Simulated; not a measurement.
# PrTi2Fe2: relaxing a made-up structure, part 2 of 2

Starting from a made-up structure for PrTi2Fe2, the aim is the relaxed cell, its shortest contacts and, where a second run follows, its electronic structure.

DFT, PBEsol, plane-wave PAW, default files, scalar-relativistic, ferromagnetic start, cell and ions relaxed at zero pressure (the session's first sound run).

So far: Starting point; Relaxing cell and atoms. The relaxed cell has a = 4.076, c = 10.168 Å (conventional setting).

In doubt: a part-filled 4f shell, where there is one, can sit in one of many states, so energies may not be the lowest and differences between runs may mislead; derivatives with an open 4f shell can jump between states, which bears on forces and vibrations.

## 3. Electronic structure of the relaxed cell

A second self-consistent run takes a narrower smearing and the mesh shown in its input; the bands follow along the standard path of the relaxed lattice.

This step: DFT, PBEsol, plane-wave PAW, default files, scalar-relativistic, ferromagnetic start, bands and density of states at the relaxed cell.

input.yaml

```yaml
crystal:
  lattice:
    - [-2.0381620259, 2.0381620259, 5.0839956723]
    - [2.0381620259, -2.0381620259, 5.0839956723]
    - [2.0381620259, 2.0381620259, -5.0839956723]
  atoms:
    - { symbol: Pr, position: [0.0, 0.0, 0.0], spin: 2.1 }
    - { symbol: Fe, position: [0.25, 0.75, 0.5] }
    - { symbol: Fe, position: [0.75, 0.25, 0.5] }
    - { symbol: Ti, position: [0.359235943, 0.359235943, 0.0] }
    - { symbol: Ti, position: [0.640764057, 0.640764057, 0.0] }
magnetization:
  spin_polarized: true
kpoints:
  mp_grid: { grid: [10, 10, 10] }
  band_path:
    path:
      - [[0.0, 0.0, 0.0], [0.0, 0.0, 0.5], [-0.08035947, 0.08035947, 0.5], [-0.29017974, 0.29017974, 0.29017974], [0.0, 0.0, 0.0], [0.5, 0.5, -0.5], [0.29017974, 0.70982026, -0.29017974], [0.0, 0.5, 0.0], [0.25, 0.25, 0.25], [0.5, 0.5, -0.08035947], [0.5, 0.5, -0.5]]
      - [[0.0, 0.0, 0.5], [0.25, 0.25, 0.25]]
    npoints: 7
scf:
  occupations: { method: fermi_dirac, width: 0.03 }
  n_extra_bands: 11
hamiltonian:
  xc: pbesol
  pseudopotentials: { kind: paw }
output:
  forces: true
  stress: true
  write_bands: true
  dos: { projected: true }
  write_density: true
  write_potential: true
  elf: true
  volumetric_format: npy
```

Run with:

```sh
$ dft run input.yaml --threads 4 --pin off --max-ram 10240MiB --backend cpu --events-out ev --progress --plain --runs-dir out
```

Numbers of over 12 decimals in the logs are rounded to 6 here.

What it wrote:

```text
Pr: projections on atomic orbitals take those of the free atom [Kr 4d10] 4f3 5s2 5p6 5d0 6s2, of charge +0.00 (hamiltonian.pseudopotentials.projection_atoms); the dataset's partial waves leave at most 1.4e-3 of an orbital's norm unspanned inside its sphere
[...]
Crystal: 5 atoms, lattice volume = 84.478 Å³
Basis set: ecut = 420 eV, 1661 PW (Γ), exchange–correlation on 80×80×80 points (8 copies of the dense FFT grid, shifted against one another)
Bands: 46, of which v1, the nominal top of the filled ones, is band 35 counted from 1 (34 counted from 0)
Symmetry: 16 space group operations
[...]
k-points: 102 of 1000
[...]
Starting moments: Σ|m| = 2.1 μB on 1 of 5 sites
[...]
SCF iter   1: F=—  HF=-20686.847417 eV  |F-HF|=—  |Δ(HF+E_count)|=         —  Δρ=5.83e-2 (↑5.83e-2 ↓4.79e-2)  dr2=5.44e0  dr2_m=3.19e-1  M=1.795 μB ∫|m|=2.415 μB  β_m=0.30  ethr=3.10e-3  ⟨swp⟩=5.9  Hψ=33404  notcnv=0
[...]
SCF iter   9: F=—  HF=-20686.095550 eV  |F-HF|=—  |Δ(HF+E_count)|=         —  Δρ=1.04e-2 (↑1.04e-2 ↓9.95e-4)  dr2=1.70e-2  dr2_m=2.08e-2  M=3.336 μB ∫|m|=3.604 μB  β_m=0.99  ethr=8.04e-6  ⟨swp⟩=2.3  Hψ=16889  notcnv=0  defer=248
[...]
iteration 9: the lowest order of the open f orbitals that was found in this iteration's bands is taken; the next order that was found lies 62 meV over it there
SCF iter  10: F=—  HF=-20686.209008 eV  |F-HF|=—  |Δ(HF+E_count)|=         —  Δρ=1.17e-2 (↑1.17e-2 ↓2.04e-3)  dr2=1.78e-1  dr2_m=2.49e-2  M=3.430 μB ∫|m|=3.688 μB  β_m=0.99  ethr=8.04e-6  ⟨swp⟩=3.3  Hψ=19069  notcnv=0  defer=254
[...]
SCF iter  24: F=-20686.275401 eV  HF=-20686.275401 eV  |F-HF|=4.83e-8  |Δ(HF+E_count)|=   1.87e-9  Δρ=6.39e-6 (↑6.39e-6 ↓7.04e-7)  dr2=4.87e-8  dr2_m=7.59e-9  M=3.296 μB ∫|m|=3.390 μB  ethr=2.05e-12  ⟨swp⟩=7.8  Hψ=52023  notcnv=0
SCF 1 converged in 24 iterations: F = -20686.275401 eV  dr2 = 4.87e-8
[...]
NSCF: frozen V_eff on 79 k-points
SCF converged after 24 iterations
Magnetization: 3.2960 μB (36.1480 up, 32.8520 down)
Absolute magnetization: 3.4020 μB (∫|ρ↑−ρ↓|, with the PAW one-centre terms)
[...]
Per-site moments (μB) at R_I (Å): [(2.131002, 1.327506), (0.00471996, 0.957478), (0.00471996, 0.957478), (0.211806, 0.957478), (0.211806, 0.957478)]
Free energy (F): -20686.275401 eV
[...]
Internal energy: -20686.245515 eV  (E = F + TS)
E sigma→0 (E₀):  -20686.260458 eV
Entropy (-TS):   -0.029886 eV (-5.977 meV/atom)
Fermi energy:    15.218585 eV
[...]
--- Forces (eV/Å), atoms counted from 1 ---
  atom   1  Pr     0.00000000    -0.00000000     0.00000000
  atom   2  Fe     0.00000000    -0.00000000     0.00000000
  atom   3  Fe    -0.00000000     0.00000000     0.00000000
  atom   4  Ti    -0.00000000     0.00000000     0.03568116
  atom   5  Ti     0.00000000     0.00000000    -0.03568116
  max |Σ_I F_I| component: 5.92e-31 eV/Å
--- Stress (GPa, compression-positive) ---
        0.124757       0.000000      -0.000000
        0.000000       0.124757       0.000000
       -0.000000       0.000000      -0.034894
  P = ⅓ Tr σ = 0.0715 GPa (0.715 kbar)
--- Band table (eV; the first three rows and the last of 204) ---
  k-point 0 ↑: bands = [... 31 lower, 14.6489, 14.8977, 14.9377, 14.9377, 15.2631, 15.2631, 15.3839, 15.4236, ... 7 higher]
  k-point 1 ↑: bands = [... 31 lower, 14.5352, 14.5571, 14.6858, 14.8886, 15.0509, 15.1822, 15.4290, 15.4419, ... 7 higher]
  k-point 2 ↑: bands = [... 31 lower, 14.3073, 14.5160, 14.6272, 14.9284, 15.0849, 15.3768, 15.4311, 15.4722, ... 7 higher]
  k-point 101 ↓: bands = [... 31 lower, 15.1906, 15.1906, 15.2741, 15.6278, 15.9198, 15.9432, 16.1604, 16.4329, ... 7 higher]
```

Elapsed: 21 s, on 4 threads of AMD EPYC 9R45 (Zen 5), shared host; peak memory 0.89 GiB.

The column dr2 measures how far the density is from self-consistency, as an energy; F and HF (Harris–Foulkes) agree once it is small.

This step gave:

```
free energy             : -20686.2754 eV
energy at zero smearing : -20686.2605 eV
smearing term TS        : 0.02989 eV
Fermi energy            : 15.22 eV
magnetization           : 3.296 μB
absolute magnetization  : 3.402 μB
site moments            : 2.131, 0.004720, 0.004720, 0.2118, 0.2118 μB
pressure                : 0.07154 GPa
```

From bands.tsv, the bands that come nearest the Fermi level along the path, at its corners, in eV from the Fermi level:

```
point  band_34_up  band_35_up  band_36_up  band_37_up  band_31_dn  band_32_dn  band_33_dn  band_34_dn
    Γ       -0.28        0.04        0.04        0.17       -0.45       -0.15        0.21        0.21
    X       -0.11        0.00        0.16        0.23       -0.63        0.29        0.60        0.98
    Y       -0.05       -0.03        0.06        0.22       -0.94        0.28        0.48        0.71
    S       -0.45       -0.28        0.01        0.25       -0.96       -0.74        0.14        0.32
    Γ       -0.28        0.04        0.04        0.17       -0.45       -0.15        0.21        0.21
    Z       -0.25        0.22        0.22        0.34       -0.03       -0.03        0.06        0.41
   S1       -0.45       -0.28        0.01        0.25       -0.96       -0.74        0.14        0.32
    N       -0.55       -0.18       -0.02        0.18       -1.05       -0.82        0.04        0.29
    P        0.00        0.14        0.20        0.20       -1.00        0.56        0.78        0.78
   Y1       -0.05       -0.03        0.06        0.22       -0.94        0.28        0.48        0.71
    Z       -0.25        0.22        0.22        0.34       -0.03       -0.03        0.06        0.41
    X       -0.11        0.00        0.16        0.23       -0.63        0.29        0.60        0.98
    P        0.00        0.14        0.20        0.20       -1.00        0.56        0.78        0.78
```

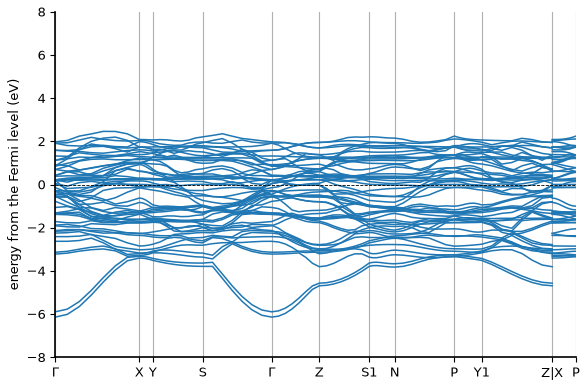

Bands along the path. 40 bands lie wholly below the window drawn.

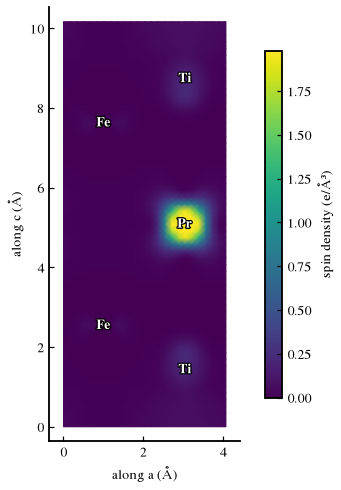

Spin density in the ac plane of the conventional cell at fractional y = 0.000, with atoms of Pr and Fe and Ti within 0.2 Å of it. The map starts off the cell's origin, so that atoms lie inside it.

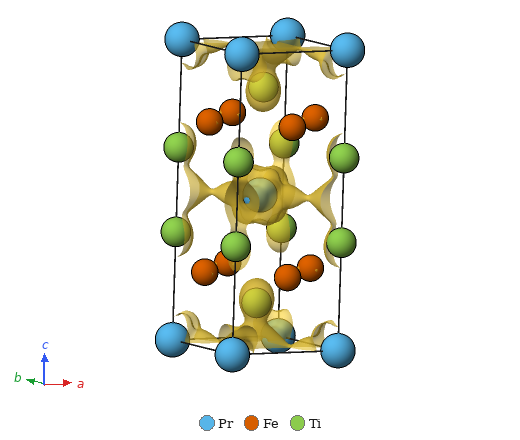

Surface of spin density = 0.05 e/Å³, which holds about 70 % of the integral of its size.

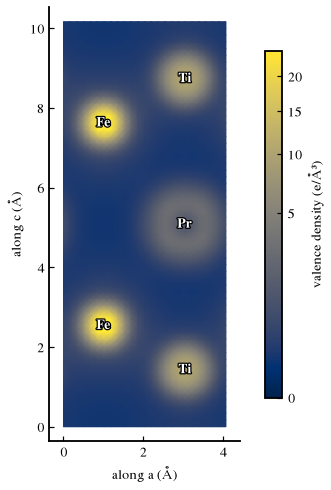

Valence density in the ac plane of the conventional cell at fractional y = 0.000, with atoms of Pr and Fe and Ti within 0.2 Å of it. It is the smooth field of the valence electrons, not physical close to the nuclei. The map starts off the cell's origin, so that atoms lie inside it. The colour scale is stretched toward low values.

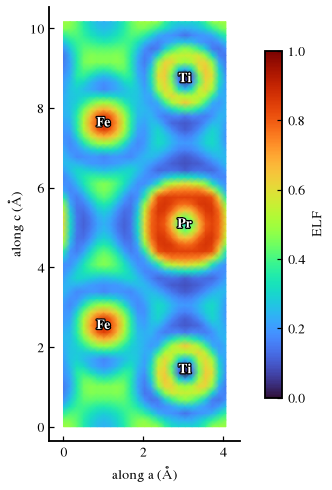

ELF in the ac plane of the conventional cell at fractional y = 0.000, with atoms of Pr and Fe and Ti within 0.2 Å of it. It is the smooth field of the valence electrons, not physical close to the nuclei. The map starts off the cell's origin, so that atoms lie inside it.

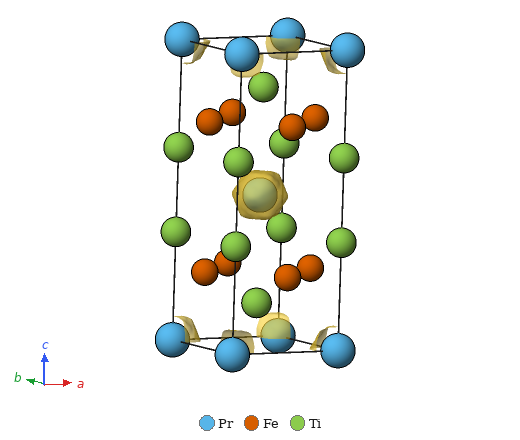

Surface of ELF = 0.79.

## 4. What came out

- space group, relaxed: I4/mmm
- conventional cell: a = 4.076, b = 4.076, c = 10.168 Å; α = 90.0°, β = 90.0°, γ = 90.0°
- volume per atom: 16.90 Å³ (guess 17.27)
- total moment: 3.17 μB in the cell of 5 atoms

**Reading.** PrTi2Fe2 relaxes to I4/mmm with a = 4.076, b = 4.076 and c = 10.168 Å. The guessed volume was 2 % too large. The space group I4/mmm was held in the relaxation, so the end point is a stationary structure within it and may be a saddle against distortions or other arrangements. The input starts from parallel moments, and no other start was typed. The f shell may be open and has no Hubbard U, so its place in energy and the volume are uncertain. The electronic state may lie above the lowest one. Bands cross the Fermi level, so it is a metal or semimetal at this level. On the 10×10×10 mesh with the narrower smearing (relaxed on 9×9×9) the largest force component is 0.036 eV/Å and the largest stress component is 0.125 GPa, against the relaxation's thresholds of 0.015 eV/Å and 0.05 GPa. The cutoff wasn't tested. Spin-orbit coupling is left out, which can matter for elements this heavy. No dispersion term is used, so weakly bound directions may come out too long. Nothing here tests whether the compound is stable against decomposition.

[Logs are printed without paths, hosts, clocks, repeated set-up lines and the standing remarks that a program may print on its own settings, such as how far it seeks lower states.]

[Hosts, paths, dates, database ids (printed as entryN), source tags and the programs' standing remarks are cut or masked in the printed files.]
